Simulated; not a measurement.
# ClH3SSi2: harmonic frequencies at the relaxed geometry from a Python script

The task is harmonic frequencies at the relaxed geometry, for ClH3SSi2.

Program: an electronic-structure code through its Python package. Level of theory: B3LYP/6-31G*. These are calculated values, not measurements.

### Step 1. The system

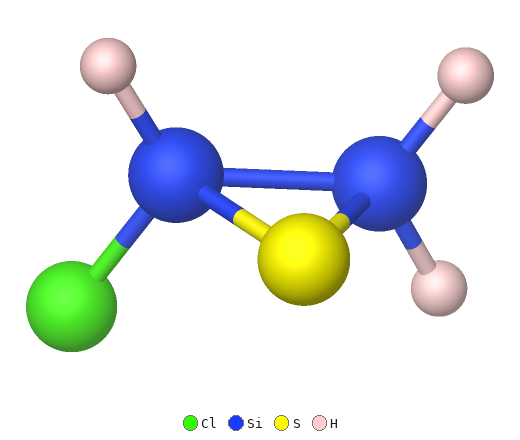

The starting structure, viewed from a chosen angle; chlorine green, silicon blue, sulfur yellow, hydrogen pink.

clh3ssi2.xyz, read by the script:

```xyz
7

Cl   -2.46020    0.84350    0.34750
Si   -0.82210    0.32900   -0.64110
Si    0.72900   -0.73480    0.48370
S     0.93790    1.39430    0.16670
H    -0.84790    0.48240   -2.13660
H     0.61470   -0.98590    1.95260
H     1.90990   -1.39660   -0.21840
```

### Step 2. The code

The input, freq_clh3ssi2.py:

```python
'''Harmonic frequencies of ClH3SSi2 at its relaxed geometry.'''

import itertools
import warnings

import dft as az
from ase import Atoms
from ase.data import atomic_numbers, covalent_radii
from ase.thermochemistry import IdealGasThermo
import numpy as np


def main() -> None:
    warnings.simplefilter('ignore', az.DeckWarning)

    mol = az.Crystal.molecule_from_extxyz('clh3ssi2.xyz')

    setup = (
        mol.calculation()
        .basis(gaussian='6-31G*')
        .functional('b3lyp')
    )
    symbols = [site.symbol for site in mol.cartesian_sites]
    start = np.array([site.position_ang for site in mol.cartesian_sites], dtype=float)
    summary = setup.relax(force_tolerance=0.003, max_steps=100).run(threads=1).report
    end = np.array(summary['positions_ang'])

    # pairs closer than 1.2 times the sum of covalent radii, before or after
    radius = [covalent_radii[atomic_numbers[s]] for s in symbols]
    span = lambda where, i, j: np.linalg.norm(where[i] - where[j])
    bonded = [(i, j) for i, j in itertools.combinations(range(len(symbols)), 2) if min(span(start, i, j), span(end, i, j)) < 1.2 * (radius[i] + radius[j])]
    print('pair        before    after (A)')
    for i, j in bonded:
        print(f'{symbols[i]}{i}-{symbols[j]}{j}'.ljust(10), f'{span(start, i, j):8.4f} {span(end, i, j):8.4f}')

    # same settings at the minimum
    minimum = az.Crystal.molecule()
    for symbol, place in zip(symbols, end):
        minimum = minimum.atom(symbol, place.tolist())
    vibrating = (
        minimum.calculation()
        .basis(gaussian='6-31G*')
        .functional('b3lyp')
        .phonons(temperatures=(200, 600, 100))
    )
    vib = vibrating.run(threads=1).report['vibrations']
    sums = vib['harmonic_sums']
    modes = [m['omega_inv_cm'] for m in sums['modes_at_gamma'] if m['rigid_motion'] == 'no']
    print('frequencies (1/cm):', ' '.join(f'{w:.0f}' for w in modes))
    print('imaginary modes:', sum(w < 0 for w in modes), ' zero-point energy:', round(sums['zero_point_energy_ev'], 4), 'eV')
    # rigid rotor and ideal gas, symmetry number taken as one
    gas = IdealGasThermo(vib_energies=[w / 8065.544 for w in modes if w > 0], geometry='linear' if len(modes) == 3 * len(symbols) - 5 else 'nonlinear',
                         atoms=Atoms(symbols, positions=end), symmetrynumber=1, spin=0.0)
    print(f'H(298 K) - E = {gas.get_enthalpy(298.15, verbose=False):.4f} eV')
    print(f'S(298 K, 1 bar) = {96485.33 * gas.get_entropy(298.15, 1e5, verbose=False):.1f} J/(mol K) with symmetry number 1')


if __name__ == '__main__':
    main()
```

### Step 3. Running it

Command:

```
$ python freq_clh3ssi2.py
```

The log of the run:

```text
pair        before    after (A)
Cl0-Si1      1.9813   2.0769
Si1-Si2      2.1915   2.2546
Si1-S3       2.2102   2.1515
Si1-H4       1.5036   1.4779
Si2-S3       2.1627   2.1947
Si2-H5       1.4946   1.4819
Si2-H6       1.5249   1.4832
frequencies (1/cm): 139 171 356 422 480 510 579 584 620 717 808 953 2257 2279 2287
imaginary modes: 0  zero-point energy: 0.816 eV
H(298 K) - E = 1.0028 eV
S(298 K, 1 bar) = 329.9 J/(mol K) with symmetry number 1
```

Run time: 1.7 min. Hardware: 1 thread of AMD EPYC 9B14 (Zen 4), shared host; peak memory 0.3 GiB.

### Step 4. The runs side by side

One row for each of the 2 runs:

| run | kind of run | energy from run 2 (eV) | SCF cycles in all | CPU time (s) |
| --- | --- | --- | --- | --- |
| 1 | relaxation | 0.0000 | 70 | 24 |
| 2 | phonons | 0.0000 | 267 | 79 |

### Step 5. How the relaxation of run 1 went

The steps of the relaxation:

| step | energy from step 1 (eV) | largest force component (eV/Å) |
| --- | --- | --- |
| 1 | 0.0000 | 1.8655 |
| 2 | -0.3093 | 0.7643 |
| 3 | -0.3485 | 0.2690 |
| 4 | -0.3522 | 0.1061 |
| 5 | -0.3527 | 0.0151 |
| 6 | -0.3527 | 0.0050 |
| 7 | -0.3527 | 0.0041 |
| 8 | -0.3527 | 0.0014 |

Step 1 is the start.

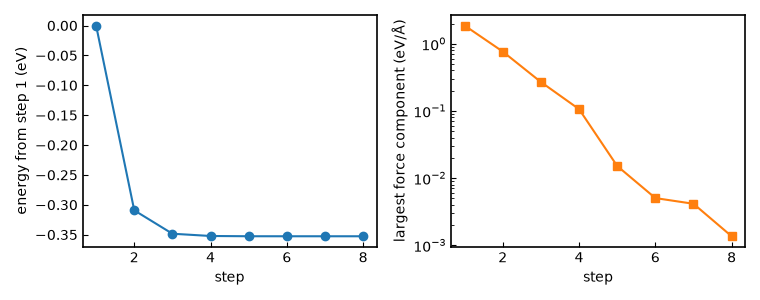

Energy and largest force along the relaxation.

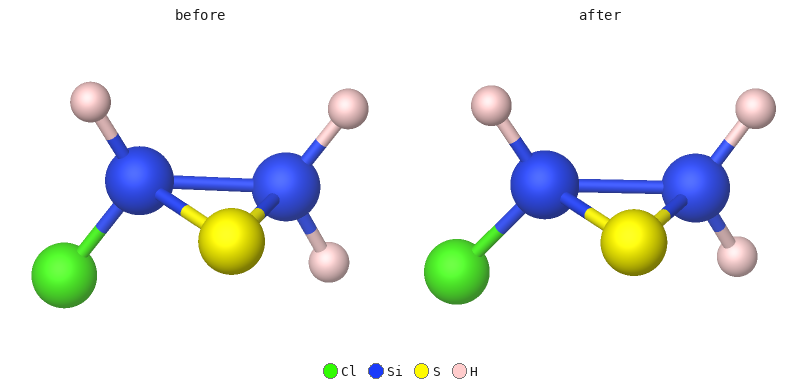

Before and after, at one scale.

Before: Bond lengths: Cl1–Si2 1.981 Å, Si2–Si3 2.192 Å, Si2–S4 2.210 Å, Si3–S4 2.163 Å, Si2–H5 1.504 Å, Si3–H6 1.495 Å, Si3–H7 1.525 Å. Angles: Cl1–Si2–Si3 117.1°, Cl1–Si2–S4 110.5°, Cl1–Si2–H5 117.1°, Si3–Si2–S4 58.9°, Si3–Si2–H5 124.9°, S4–Si2–H5 109.1°, Si2–Si3–S4 61.0°, Si2–Si3–H6 122.1°, Si2–Si3–H7 121.5°, S4–Si3–H6 108.5°, S4–Si3–H7 106.6°, H6–Si3–H7 116.0°, Si2–S4–Si3 60.1°.

After: Bond lengths: Cl1–Si2 2.077 Å, Si2–Si3 2.255 Å, Si2–S4 2.152 Å, Si3–S4 2.195 Å, Si2–H5 1.478 Å, Si3–H6 1.482 Å, Si3–H7 1.483 Å. Angles: Cl1–Si2–Si3 122.0°, Cl1–Si2–S4 117.6°, Cl1–Si2–H5 107.3°, Si3–Si2–S4 59.7°, Si3–Si2–H5 126.2°, S4–Si2–H5 115.8°, Si2–Si3–S4 57.8°, Si2–Si3–H6 121.2°, Si2–Si3–H7 123.5°, S4–Si3–H6 114.9°, S4–Si3–H7 115.0°, H6–Si3–H7 112.0°, Si2–S4–Si3 62.5°.

### Step 6. Vibrations

Frequencies (cm⁻¹; negative: imaginary): 139, 171, 356, 422, 480, 510, 579, 584, 620, 717, 808, 953, 2257, 2279, 2287.

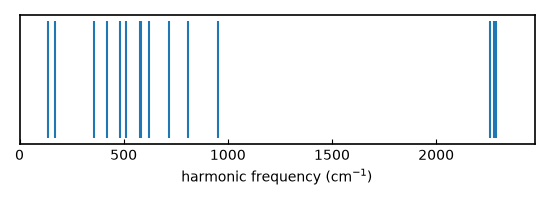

The harmonic frequencies as lines of equal height (no intensities).

### Step 7. Results

```
                             quantity        value
                        runs compared            2
     moves of the relaxation of run 1            7
               energy gained in run 1     0.353 eV
last largest force component of run 1  0.0014 eV/Å
                    highest frequency    2287 cm⁻¹
                      imaginary modes            0
                    zero-point energy     0.816 eV
```

Run 1: After 7 moves the largest shift is 0.178 Å, of atom 1 (Cl). All frequencies are real, so the geometry is a minimum. The values are harmonic; measured fundamentals also hold anharmonic shifts, mostly downward for stretches. The frequencies are harmonic and unscaled, in a modest basis. b3lyp holds the VWN-RPA fit, as in Gaussian; the form of ORCA and Turbomole is b3lyp5. The entropy takes a symmetry number of 1; a symmetric molecule's is lower by R ln(sigma).
